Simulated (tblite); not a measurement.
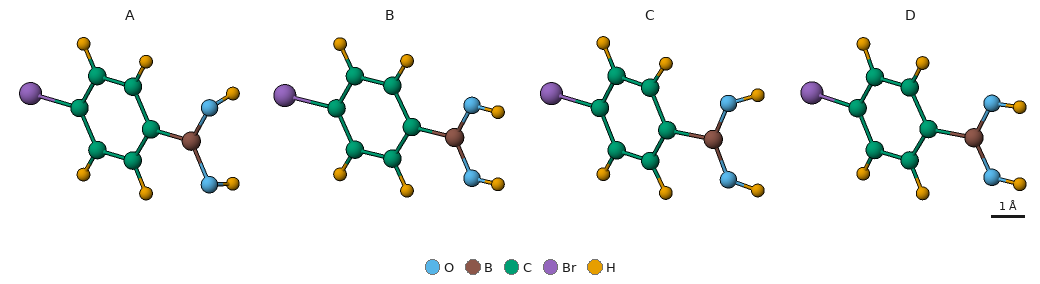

4 geometries from one relaxation of C6H6BBrO2, in shuffled order. Style: ball-and-stick. Shown at a tilt.

Theory: tblite, GFN2-xTB geometry optimisation, gas phase. 

Order the frames from highest to lowest energy.

Answer. A, C, D, B. They are steps 0, 11, 18, 58, at +31.8 kcal/mol, +10.3 kcal/mol, +2.62 kcal/mol relative to the last. The largest moves after the best rigid fit, 0.87 Å, are those of H atoms. Largest moves by element: H 0.87 Å, O 0.40 Å, B 0.30 Å, Br 0.24 Å, C 0.17 Å. Some distances before and after: B–O 1.466 → 1.355 Å, B–O 1.442 → 1.355 Å, H–O 0.993 → 0.958 Å, C–C 1.407 → 1.382 Å. Among the angles between lasting bonds that change: B–O–H 104.8° → 117.4°, O–B–O 120.2° → 123.8°, C–C–H 121.4° → 118.8°. Among other motions, torsion angles change about B–O by about 90°, B–O by about 90°. After 58 geometry steps the energy has fallen by 31.8 kcal/mol.

Cost: the GFN2-xTB geometry optimisation behind this (16 atoms in its input) took 0.3 s of wall time on one thread of AMD EPYC 9R45, with a peak memory of 0.18 GiB. The host was shared, so the time is rough.
